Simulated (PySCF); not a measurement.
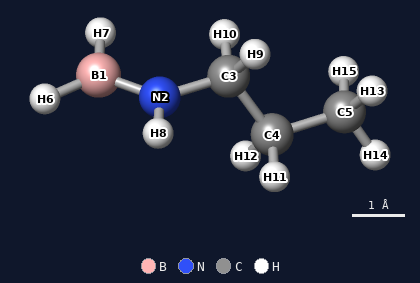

Fig. 1: The structure as given in the input (ball-and-stick view, seen at a tilt; atoms are numbered from 1 in the order of the input). Bond lengths as drawn: B–H 1.21 Å, B–N 1.39 Å, C–C 1.52 Å, C–H 1.10 to 1.11 Å, C–N 1.45 Å and H–N 1.02 Å.

**C₃H₁₀BN: one change and its effect**

System: C₃H₁₀BN, SMILES BNCCC.
Method of run 1: GIAO PBE0/STO-3G NMR shielding, non-relativistic, gas phase (PySCF 2.14.0).

The geometry comes from this level: PBE0-D3(BJ)/def2-SVP. Text and figures count atoms from 1; the logs count them from 0 in places.

**The input, run 1**
```
{"job": {"kind": "nmr", "xc": "PBE0", "basis": "STO-3G", "pop": true}, "charge": 0, "multiplicity": 1}
B     -2.613267    -0.095104    -0.409147
N     -1.424836    -0.319348     0.271439
C     -0.178141     0.395304     0.119500
C      0.951493    -0.471780    -0.422575
C      2.256573     0.291195    -0.578545
H     -3.565837    -0.803491    -0.175989
H     -2.664653     0.804968    -1.217571
H     -1.377918    -1.081681     0.939996
H      0.130625     0.830750     1.088330
H     -0.358086     1.242638    -0.560158
H      1.100978    -1.334160     0.251543
H      0.634289    -0.894495    -1.390625
H      2.594505     0.710946     0.382616
H      3.059776    -0.357980    -0.957007
H      2.147808     1.130285    -1.283968
```

The first line tells a small driver script what to run in PySCF; the rest is the geometry in Å.

Hardware: 1 CPU thread, shared host.

**Output (run 1)**
```
coarse grid: 11608 points
cycle   1  E = -197.3016161671  dE =  2.378e-01  |g| = 2.497e-01  |ddm| = 4.481e+00
cycle   2  E = -197.3020109807  dE = -3.948e-04  |g| = 2.612e-01  |ddm| = 6.120e-01
cycle   3  E = -197.3210045795  dE = -1.899e-02  |g| = 4.133e-02  |ddm| = 3.398e-01
cycle   4  E = -197.3215452994  dE = -5.407e-04  |g| = 1.003e-02  |ddm| = 6.519e-02
cycle   5  E = -197.3215758596  dE = -3.056e-05  |g| = 1.488e-03  |ddm| = 1.392e-02
cycle   6  E = -197.3215766324  dE = -7.728e-07  |g| = 2.324e-04  |ddm| = 2.518e-03
final grid: 109544 points
cycle   7  E = -197.3098087398  dE = -8.291e-06  |g| = 3.383e-03  |ddm| = 1.321e-02
cycle   8  E = -197.3098102512  dE = -1.511e-06  |g| = 2.695e-03  |ddm| = 8.158e-03
cycle   9  E = -197.3098124723  dE = -2.221e-06  |g| = 4.673e-04  |ddm| = 3.781e-03
cycle  10  E = -197.3098125429  dE = -7.059e-08  |g| = 6.251e-05  |ddm| = 6.466e-04
cycle  11  E = -197.3098125440  dE = -1.078e-09  |g| = 1.004e-05  |ddm| = 8.074e-05
cycle  12  E = -197.3098125440  dE = -3.320e-11  |g| = 1.115e-06  |ddm| = 1.485e-05
converged SCF energy = -197.3098125440

GIAO shielding tensors (ppm)
atom      isotropic    diamagn.    paramagn.     s11        s22        s33       span
  0 B       89.295     198.295    -109.000     59.102     66.613    142.170     83.069
  1 N      224.070     310.184     -86.114    149.199    244.920    278.090    128.890
  2 C      186.408     246.632     -60.224    165.109    179.616    214.500     49.391
  3 C      207.992     245.020     -37.028    197.212    206.758    220.006     22.793
  4 C      215.434     242.233     -26.799    208.642    209.008    228.652     20.010
  5 H       28.314      30.327      -2.013     26.444     28.155     30.342      3.898
  6 H       28.384      31.989      -3.605     25.569     27.930     31.653      6.084
  7 H       28.773      31.224      -2.451     22.665     29.064     34.590     11.925
  8 H       30.507      32.537      -2.030     25.002     29.853     36.666     11.663
  9 H       30.167      33.574      -3.407     24.683     30.077     35.741     11.059
 10 H       31.666      32.137      -0.471     25.868     30.415     38.715     12.847
 11 H       31.535      31.906      -0.371     25.866     30.194     38.545     12.678
 12 H       31.895      29.934       1.961     26.829     29.524     39.331     12.502
 13 H       31.663      28.352       3.311     26.528     28.167     40.293     13.765
 14 H       31.822      29.883       1.940     26.660     29.509     39.297     12.637
```

The input of run 2 differs as follows (lines with − go, lines with + come):
```diff
-"basis": "STO-3G"
+"basis": "def2-SVP"
```

Predict how the results change.

The total energy of run 2 is 1422.6 kcal/mol lower, which measures the change of settings and not a stability. The HOMO goes from −5.80 to −7.75 eV. The LUMO goes from 4.17 to 0.52 eV. The dipole moment goes from 2.33 to 2.28 D. Of all shieldings, the largest change is that of N2, by −96.1 ppm. The number of SCF iterations is the same. The basis functions go from 35 to 120.

**Output (run 2)**
```
coarse grid: 11608 points
cycle   1  E = -199.5164771320  dE =  1.889e-01  |g| = 3.366e-01  |ddm| = 3.605e+00
cycle   2  E = -199.5194272466  dE = -2.950e-03  |g| = 3.417e-01  |ddm| = 7.323e-01
cycle   3  E = -199.5488589720  dE = -2.943e-02  |g| = 5.223e-02  |ddm| = 3.474e-01
cycle   4  E = -199.5494036685  dE = -5.447e-04  |g| = 2.496e-02  |ddm| = 6.275e-02
cycle   5  E = -199.5495461705  dE = -1.425e-04  |g| = 5.850e-03  |ddm| = 2.320e-02
cycle   6  E = -199.5495542933  dE = -8.123e-06  |g| = 1.110e-03  |ddm| = 6.424e-03
final grid: 109544 points
cycle   7  E = -199.5768109405  dE = -2.408e-05  |g| = 7.498e-03  |ddm| = 2.144e-02
cycle   8  E = -199.5768034847  dE =  7.456e-06  |g| = 9.353e-03  |ddm| = 1.575e-02
cycle   9  E = -199.5768256662  dE = -2.218e-05  |g| = 1.042e-03  |ddm| = 8.683e-03
cycle  10  E = -199.5768259261  dE = -2.599e-07  |g| = 1.921e-04  |ddm| = 9.443e-04
cycle  11  E = -199.5768259341  dE = -7.987e-09  |g| = 4.672e-05  |ddm| = 2.234e-04
cycle  12  E = -199.5768259347  dE = -6.111e-10  |g| = 1.008e-05  |ddm| = 6.362e-05
converged SCF energy = -199.5768259347

GIAO shielding tensors (ppm)
atom      isotropic    diamagn.    paramagn.     s11        s22        s33       span
  0 B       76.243     201.190    -124.947     44.554     58.930    125.246     80.693
  1 N      127.999     308.746    -180.747     11.961    155.768    216.269    204.307
  2 C      141.247     246.244    -104.997    117.028    131.858    174.855     57.827
  3 C      164.888     246.586     -81.697    149.375    163.258    182.032     32.658
  4 C      181.228     243.161     -61.933    173.734    175.993    193.956     20.222
  5 H       26.696      29.615      -2.919     24.836     26.634     28.617      3.781
  6 H       26.451      31.598      -5.146     23.947     26.618     28.789      4.842
  7 H       26.878      30.795      -3.917     21.759     28.437     30.439      8.680
  8 H       28.468      31.792      -3.324     23.911     29.227     32.266      8.355
  9 H       28.414      32.714      -4.300     24.409     29.225     31.609      7.200
 10 H       30.129      31.624      -1.495     25.885     29.790     34.712      8.827
 11 H       30.078      31.471      -1.393     26.342     29.402     34.488      8.146
 12 H       30.663      29.251       1.412     26.717     28.769     36.502      9.785
 13 H       30.362      27.190       3.172     26.112     27.736     37.239     11.127
 14 H       30.593      29.205       1.388     26.436     28.776     36.568     10.133
```

**The two runs side by side**

| quantity | run 1 | run 2 |
| --- | --- | --- |
| outcome | converged | converged |
| total energy (hartree) | −197.309813 | −199.576826 |
| HOMO (eV) | −5.80 | −7.75 |
| LUMO (eV) | 4.17 | 0.52 |
| dipole moment (D) | 2.33 | 2.28 |
| shielding of B1 (ppm) | 89.3 | 76.2 |
| shielding of N2 (ppm) | 224.1 | 128.0 |
| shielding of C3 (ppm) | 186.4 | 141.2 |
| shielding of C4 (ppm) | 208.0 | 164.9 |
| shielding of C5 (ppm) | 215.4 | 181.2 |
| shielding of H7 (ppm) | 28.4 | 26.5 |
| shielding of H9 (ppm) | 30.5 | 28.5 |
| SCF iterations | 12 | 12 |
| basis functions | 35 | 120 |
| wall time (shared host) | 2.2 s | 10 s |
